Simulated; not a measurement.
**Run report: SnPb2S3, single-point calculation**

System: SnPb2S3 (I4/mmm, 6 atoms in the cell).
Method: DFT, PBE, dispersion d3bj, plane waves, PAW, no spin polarisation.

The structure was made by a generator, so it may or may not be a known phase.

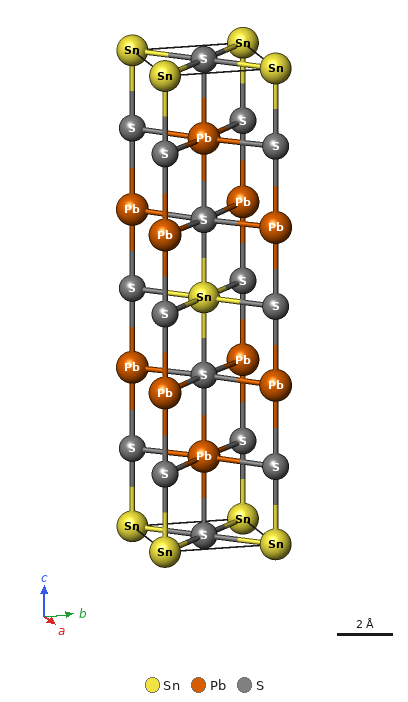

*The input geometry (ball-and-stick view of the cell 2 times as large as that of the calculation, set on its symmetry axes, seen at an oblique angle).*

Near neighbours in the crystal (not all of them lie inside the picture): Sn has 6 S at 2.92 to 2.98 Å; Pb has 6 S at 2.97 to 3.05 Å; S has 5 Pb at 2.98 to 3.05 Å and 1 Sn at 2.92 Å; S has 2 Pb at 2.97 Å and 4 Sn at 2.98 Å.

**Input**
```yaml
crystal:
  lattice:
    - [-2.1069385511, 2.1069385511, 8.940004015]
    - [2.1069385511, -2.1069385511, 8.940004015]
    - [2.1069385511, 2.1069385511, -8.940004015]
  atoms:
    - { symbol: Sn, position: [0.0, 0.0, 0.0] }
    - { symbol: Pb, position: [0.6658767201, 0.6658767201, 0.0] }
    - { symbol: Pb, position: [0.3341232799, 0.3341232799, 0.0] }
    - { symbol: S, position: [0.8365479008, 0.8365479008, 0.0] }
    - { symbol: S, position: [0.5, 0.5, 0.0] }
    - { symbol: S, position: [0.1634520992, 0.1634520992, 0.0] }
basis:
  ecutwfc: 420
kpoints:
  mp_grid: { grid: [12, 12, 12] }
hamiltonian:
  xc: pbe
  dispersion: d3bj
scf:
  occupations: { method: gaussian, width: 0.01 }
output:
  forces: true
  eigenvalues: true
  stress: true
```

Launched with:
```bash
dft run input.yaml --threads 1 --pin off --max-ram 2560MiB --backend cpu --events-out ev --progress --plain --runs-dir out
```

**Log**
```
basis.fft_grid_basis auto: the FFT boxes are laid along the combinations [[1, 0, 1], [0, 1, 1], [0, 0, 1]] of the cell's own vectors, 4.214, 4.214 and 9.423 Å long. The dense box has 30×30×64 points. Along the cell's own vectors, as sized, it would have 64×64×64, 4.55 times as many. Of the 16 symmetry operations that the crystal satisfies within crystal.symmetry.tolerance (time reversal apart; of a slab, those that keep its plane) the dense box along the cell's own vectors carries 16, and the one as laid loses 12 of those. basis.fft_grid_basis: typed keeps the cell's own vectors: state it where this run's energies or levels are differenced outside the engine with another run's, or held beside a run that keeps those vectors.
Engine: dft, x86_64-unknown-linux-gnu
Pseudopotentials: kind: paw
Pseudopotential: Sn, paw, valence charge 14, recommended cutoff 420 eV (normal), Sn.paw
Pseudopotential: Pb, paw, valence charge 14, recommended cutoff 420 eV (normal), Pb.paw
Pseudopotential: S, paw, valence charge 6, recommended cutoff 420 eV (normal), S.paw
Functional definition: PBE
  parameter kappa = 0.804
  parameter beta = 0.06672455060314922
  exchange = pbe_x(kappa = kappa, mu = beta*pi^2/3)
  correlation = pbe_c(beta = beta)
Crystal: 6 atoms, lattice volume = 158.746 Å³
Basis set: ecut = 420 eV, 3097 PW (Γ), FFT grids on a1+a3, a2+a3, a3, exchange–correlation on 60×60×128 points (8 copies of the dense FFT grid, shifted against one another)
Bands: 36, of which v1, the nominal top of the filled ones, is band 30 counted from 1 (29 counted from 0)
Symmetry: 16 space group operations
Space group: I4/mmm (ITA 139), of the structure as read, at distance tolerance 5.4e-5 Å
k-points: 163 of 1728
Non-local potential: Sn, projectors of the file, l = 0: 2, l = 1: 2, l = 2: 2, l = 3: 2
Non-local potential: Pb, projectors of the file, l = 0: 2, l = 1: 2, l = 2: 2, l = 3: 2
Non-local potential: S, projectors of the file, l = 0: 2, l = 1: 2, l = 2: 2
PAW form: soft (Blöchl's): semilocal exchange-correlation on the pseudo side does not see the compensation charge
PAW one-centre angular grid: Sn, 590 points (default); XC on 64 Gauss nodes
PAW one-centre angular grid: Pb, 590 points (default); XC on 64 Gauss nodes
PAW one-centre angular grid: S, 110 points (default); XC on 64 Gauss nodes
Initial density: superposition of atomic densities (neutral atoms: chi_scale 0, normalization atom), corrected by the library's trained network
Initial wavefunctions: pseudopotential atomic-orbital guess
Functional: x = pbe(κ = 0.804, μ = 0.2195149727645171), c = pbe(β = 0.06672455060314922)
SCF iter   1: F=—  HF=-32548.203117 eV  |F-HF|=—  |Δ(HF+E_count)|=         —  Δρ=9.08e-4  dr2=2.02e-3  ethr=1.77e-3  ⟨swp⟩=7.9  Hψ=27334  notcnv=0
preconditioner: auto → Resta (q_TF=auto, 2.320 Å⁻¹)  ε∞=3.4  [insulator: Δε(μ)=0.076 eV  Ē_g=14.699 eV  σ=0.010 eV  W_gap=1.00  n_scr=42 (ndim 8)  ℏωp=22.8 eV  f_vac=0.001  D(μ)=0.00/eV (n_scr^D=0)  ε∞_Penn≈3.4]
SCF iter   2: F=—  HF=-32548.200590 eV  |F-HF|=—  |Δ(HF+E_count)|=   2.53e-3  Δρ=5.13e-4  dr2=3.80e-4  ethr=3.37e-6  ⟨swp⟩=2.7  Hψ=13076  notcnv=0  defer=260
SCF iter   3: F=—  HF=-32548.200689 eV  |F-HF|=—  |Δ(HF+E_count)|=   9.90e-5  Δρ=1.72e-4  dr2=4.54e-5  ethr=6.33e-7  ⟨swp⟩=2.0  Hψ=10825  notcnv=0  defer=97
automatic band count: iteration 3 solves 35 bands in place of 36: the levels show a gap, and the empty bands left out lie too high to hold charge; the band table lists the bands solved (type scf.n_extra_bands for more)
SCF iter   4: F=—  HF=-32548.201034 eV  |F-HF|=—  |Δ(HF+E_count)|=   3.46e-4  Δρ=5.76e-5  dr2=7.02e-6  ethr=7.57e-8  ⟨swp⟩=2.2  Hψ=8014  notcnv=0  defer=97
SCF iter   5: F=—  HF=-32548.201039 eV  |F-HF|=—  |Δ(HF+E_count)|=   4.46e-6  Δρ=1.81e-5  dr2=6.02e-7  ethr=1.17e-8  ⟨swp⟩=2.0  Hψ=7729  notcnv=0  defer=97
SCF iter   6: F=—  HF=-32548.201040 eV  |F-HF|=—  |Δ(HF+E_count)|=   5.88e-7  Δρ=6.34e-6  dr2=1.51e-7  ethr=1.67e-10  ⟨swp⟩=8.1  Hψ=27564  notcnv=0
SCF iter   7: F=-32548.201040 eV  HF=-32548.201040 eV  |F-HF|=2.97e-9  |Δ(HF+E_count)|=   3.79e-8  Δρ=1.92e-6  dr2=5.48e-9  ethr=1.67e-10  ⟨swp⟩=4.9  Hψ=20554  notcnv=0
SCF 1 converged in 7 iterations: F = -32548.201040 eV  dr2 = 5.48e-9
  greatest PAW one-centre occupation: 0.992 electrons in one spin orbital (limit 2), on the Sn atom at site 0 (counted from 0), in its partial waves of l = 2
SCF converged after 7 iterations
Free energy (F): -32548.201040 eV
Harris-Foulkes:  -32548.201040 eV  (|F-HF|=2.97e-9)
Internal energy: -32548.201040 eV  (E = F + TS)
E sigma→0 (E₀):  -32548.201040 eV
Fermi energy:    8.278264 eV
--- Per-component energies (eV) ---
  E_band       = -237.683088
  E_kinetic    = 1075.655338
  E_local      = -3584.358386  (includes V_loc(G=0)·N_el)
  E_nonlocal   = 752.405170
  E_hartree    = 1582.886513
  E_xc         = -1116.560789
  E_vxc        = -623.622168  (∫ρ·V_xc dr)
  E_paw        = -26738.781287  (= ΣΔE_a)
  E_vpaw       = -1023.538218  (= ΣTr[D̂ρ^β])
  E_aug_tail   = 0.000096  (compensation charges beyond the density's cutoff)
  E_ewald      = -4517.459757
  E_disp       = -1.987937  (pairwise vdW)
  E_smearing   = -0.000000  (= −TS)
  E_closure    = -0.000000  (closes the sum)
  Σ components = -32548.201040   (vs F -32548.201040, Δ=0.00e0)
--- Forces (eV/Å), atoms counted from 1 ---
  atom   1  Sn     0.00000000     0.00000000     0.00000000
  atom   2  Pb     0.00000000     0.00000000    -0.00525485
  atom   3  Pb     0.00000000     0.00000000     0.00525485
  atom   4  S     -0.00000000    -0.00000000     0.00430632
  atom   5  S     -0.00000000    -0.00000000    -0.00000000
  atom   6  S      0.00000000    -0.00000000    -0.00430632
  max |Σ_I F_I| component: 8.67e-19 eV/Å
--- Stress (GPa, compression-positive) ---
       -1.985314       0.000000       0.000000
        0.000000      -1.985314       0.000000
       -0.000000       0.000000      -2.026880
  P = ⅓ Tr σ = -1.9992 GPa (-19.992 kbar)
--- Band table (eV; the first three rows and the last of 163) ---
  k-point 0: bands = ["-13.4578", "-13.4538", "-13.4426", "-13.4426", "-13.4393", "-8.9764", "-8.9234", "-8.9212", "-8.9101", "-8.8900", "-8.8900", "-8.8809", "-8.8697", "-8.8636", "-8.8636", "-5.4524", "-4.4957", "-4.3743", "0.6152", "0.9688", "2.5207", "4.6279", "4.8361", "4.8361", "4.8977", "4.8977", "5.0711", "5.8344", "5.8344", "5.8417", "11.4355", "11.7091", "11.9426", "12.2813", "12.7160"]
  k-point 1: bands = ["-13.4563", "-13.4528", "-13.4428", "-13.4428", "-13.4403", "-8.9695", "-8.9206", "-8.9166", "-8.9061", "-8.8910", "-8.8899", "-8.8856", "-8.8727", "-8.8656", "-8.8639", "-5.3782", "-4.4538", "-4.3437", "0.4063", "0.7747", "2.2635", "4.6195", "4.6917", "4.7592", "4.8049", "5.4298", "5.6088", "5.7420", "5.7560", "6.2622", "11.1542", "11.3994", "11.7384", "11.9381", "12.1385"]
  k-point 2: bands = ["-13.4523", "-13.4503", "-13.4435", "-13.4434", "-13.4433", "-8.9543", "-8.9143", "-8.9043", "-8.8999", "-8.8952", "-8.8933", "-8.8917", "-8.8789", "-8.8724", "-8.8648", "-5.1604", "-4.3366", "-4.2625", "0.0159", "0.4115", "1.7914", "4.3322", "4.4080", "4.8080", "4.9876", "5.4963", "5.4984", "6.4775", "6.6140", "6.9603", "10.0529", "10.2821", "10.3131", "11.4493", "11.6581"]
  k-point 162: bands = ["-13.4578", "-13.4538", "-13.4426", "-13.4426", "-13.4393", "-8.9853", "-8.9212", "-8.9130", "-8.9101", "-8.8904", "-8.8904", "-8.8809", "-8.8697", "-8.8632", "-8.8632", "-5.1820", "-5.1400", "-3.9796", "0.9523", "1.0637", "2.2400", "2.8641", "4.5795", "4.5795", "5.4459", "5.4459", "5.5416", "5.5416", "6.8746", "6.9799", "10.0559", "10.3438", "11.6907", "12.4242", "12.4242"]
```

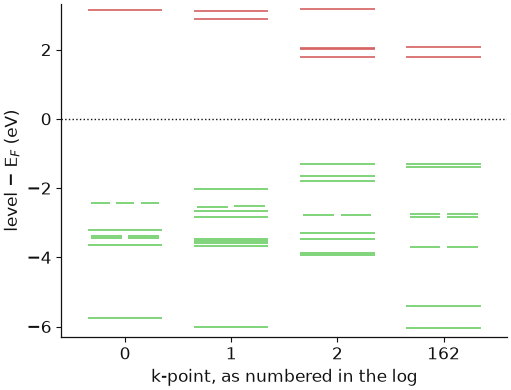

*Kohn–Sham levels near the Fermi level (dotted) at the few k-points that the log prints; levels within 0.02 eV of each other stand side by side.*

Among these points the highest filled and lowest empty levels are 3.07 eV apart; the gap on the full mesh, 0.07 eV, has an edge at a point that isn't printed.

**Results in brief**

- outcome: converged
- space group (tolerance 0.01 Å): I4/mmm (139)
- electrons treated: 60
- free energy: −32548.2010 eV
- Fermi energy: 8.278 eV
- gap on the k-point mesh: 0.07 eV
- pressure: −2.00 GPa
- largest force (length of the vector): 0.005 eV/Å
- hardware: 1 thread of Intel Xeon (Sapphire Rapids), 128 GiB of memory available, shared host
- wall time: 37 s
- peak memory: 0.91 GiB

**Remarks**

Settings chosen away from the usual ones: hamiltonian.dispersion set to d3bj. Spin–orbit coupling is left out, which matters for Pb.
